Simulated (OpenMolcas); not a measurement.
# Run report: Mo⁵⁺ complex, multiconfigurational calculation

System: Mo⁵⁺ with 6 ligands (OH; octahedron, 1.94 Å), neutralised by 6 outer point charges of +0.17 e, whose field is part of the energies.
Method: state-averaged SS-CASPT2, IPEA shift 0.25, imaginary shift 0.1 hartree, active space 1 electron in the shell 4d, basis ANO-RCC-VDZP on the metal and ANO-RCC-VDZP on the ligands, DKH2 scalar Hamiltonian, spin-orbit coupling by RASSI with atomic mean-field integrals (OpenMolcas).

**Input**
```
&GATEWAY
Coord
13

Mo 0.0 0.0 0.0
O 1.940000 0.000000 0.000000
H 2.349940 0.879119 0.000000
O 0.000000 1.940000 0.000000
H 0.000000 2.349940 0.879119
O -1.940000 0.000000 0.000000
H -2.349940 -0.879119 0.000000
O 0.000000 -1.940000 0.000000
H 0.000000 -2.349940 -0.879119
O 0.000000 0.000000 1.940000
H 0.879119 0.000000 2.349940
O 0.000000 0.000000 -1.940000
H -0.879119 0.000000 -2.349940
Basis=Mo.ANO-RCC-VDZP,H.ANO-RCC-VDZP,O.ANO-RCC-VDZP
Group=XYZ
NoMove
AngMom=0.0 0.0 0.0
AMFI
RICD
XField
3 Angstrom 0
5.740000 0.000000 0.000000 0.166667
0.000000 5.740000 0.000000 0.166667
0.000000 0.000000 5.740000 0.166667
&SEWARD
&RASSCF
FileOrb=start.orb
Symmetry=1
Spin=2
nActEl=1 0 0
Inactive=24 24
Ras2=5 0
CIRoot=5 5 1
SDav=5
CIMx=300
Iter=150 100
PrWF=0.3
OrbListing=Nothing
MaxOrb=0
LevShft=1.0
>>> COPY $Project.JobIph JOB001
&RASSI
NrOfJobIphs=1 5
1 2 3 4 5
IphNames
JOB001
EJob
SpinOrbit
DIPRint=1.0
SOCoupling=1000.0
Subsets=2
Property=9
'ANGMOM' 1 'ANGMOM' 2 'ANGMOM' 3 'MLTPL  1' 1 'MLTPL  1' 2 'MLTPL  1' 3
'AMFI' 1 'AMFI' 2 'AMFI' 3
SOProperty=3
'ANGMOM' 1 'ANGMOM' 2 'ANGMOM' 3
>>> COPY JOB001 $Project.JobIph
&CASPT2
Multistate=5 1 2 3 4 5
NoMult
Frozen=12 12
IPEA=0.25
Imaginary=0.1
MaxIter=60
WThr=0.0 0.3 0.05
PrWF=0.5
NoMix
```

The file start.orb holds starting orbitals from an earlier step. A driver script formed the levels outside the program, from RASSI's spin-orbit matrix and the CASPT2 energies (for multi-state variants, the effective Hamiltonian), averaged over the components of each term or state. The log and the time are those of the CASPT2 step.

Hardware: 1 thread of Arm Neoverse V1, 24 GiB of memory available, shared host.

Command:
```bash
OMP_NUM_THREADS=1 MOLCAS_MEM=2457 MOLCAS_PROJECT=a pymolcas a.inp > a.log  # once for each step of the input, in one work folder
```

**Log (extracts)**
```
--- CASPT2 ---
Orbital specifications:
      -----------------------

      Symmetry species                           1   2
                                                ag  au
      Frozen orbitals                           12  12
      Inactive orbitals                         12  12
      Active orbitals                            5   0
      Secondary orbitals                        49  55
      Deleted orbitals                           0   0
      Number of basis functions                 78  79
Type of calculation                        SS-CASPT2
      Fock operator                              state-specific
      IPEA shift                                 0.25
      Real shift                                 0.00
      Imaginary shift                            0.10
      The input orbitals will be transformed to quasi-canonical
Reference energy:       -4499.0340015130
      E2 (Non-variational):      -1.4586405515
      Shift correction:          -0.0018457931
      E2 (Variational):          -1.4604863446
      Total energy:           -4500.4944878575
      Residual norm:              0.0000001262
      Reference weight:           0.68181
      Contributions to the CASPT2 correlation energy
      Active & Virtual Only:         -0.0000000053
      One Inactive Excited:          -0.0416354236
      Two Inactive Excited:          -1.4170051226
Reference energy:       -4499.0340015130
      E2 (Non-variational):      -1.4586401110
      Shift correction:          -0.0018459140
      E2 (Variational):          -1.4604860250
      Total energy:           -4500.4944875380
      Residual norm:              0.0000001196
      Reference weight:           0.68181
      Contributions to the CASPT2 correlation energy
      Active & Virtual Only:         -0.0000000053
      One Inactive Excited:          -0.0416378206
      Two Inactive Excited:          -1.4170022850
::    CASPT2 Root  1     Total energy:  -4500.49448786
::    CASPT2 Root  2     Total energy:  -4500.49448754
::    CASPT2 Root  3     Total energy:  -4500.49058858
::    CASPT2 Root  4     Total energy:  -4500.30926800
::    CASPT2 Root  5     Total energy:  -4500.30927246
```

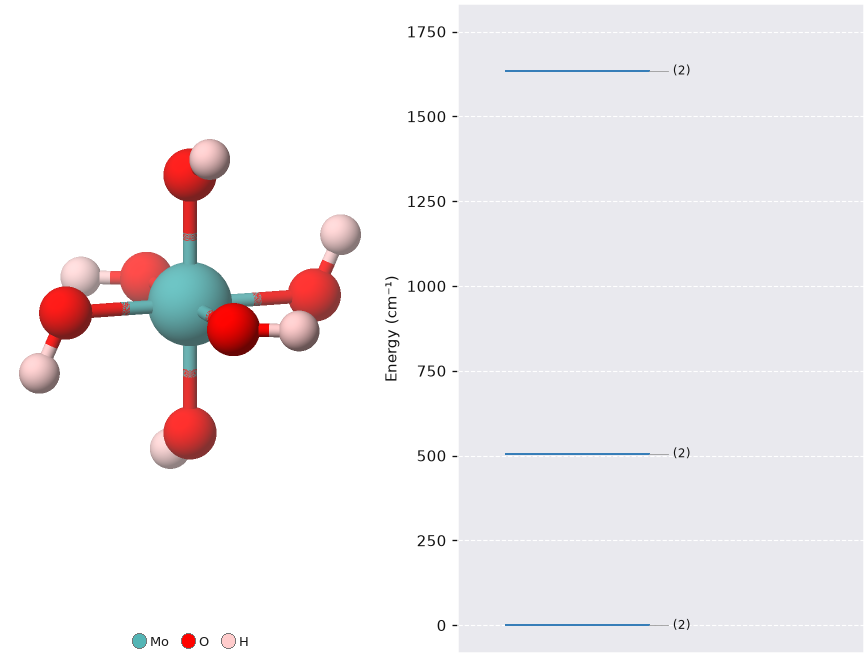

Figure 1. Mo⁵⁺ (4d) with 6 ligands, OH⁻, at 1.94 Å (arrangement: octahedron, Ci), neutralised by outer point charges of +0.17 e, and its levels. Labels give the representation in O, Td, D4 or D3 as the site allows (double group for half-integer spin) where it could be assigned and, in brackets, the degeneracy; spin-free states, where drawn, share the zero of the spin-orbit levels. The ground level is a Kramers doublet, 100 % from states of spin multiplicity 2. Its principal g values are all close to zero. The next level lies at 506 cm⁻¹.

**Summary**

- outcome: converged
- energy of the lowest spin-free term: −4500.49449 hartree
- energy of the lowest spin-orbit level: −4500.49651 hartree
- CASPT2 correlation energy: −1.4605 hartree
- largest spread among components of a term: 1.0 cm⁻¹
- lowest reference weight: 0.679
- wall time: 16 s
- peak memory: 0.38 GiB

**Remarks**

Caveats: orbital doublet at a regular site, Jahn-Teller distortion not allowed for; covalent bonds, ligand orbitals missing from the active space; distances are set from ionic radii, not optimised.
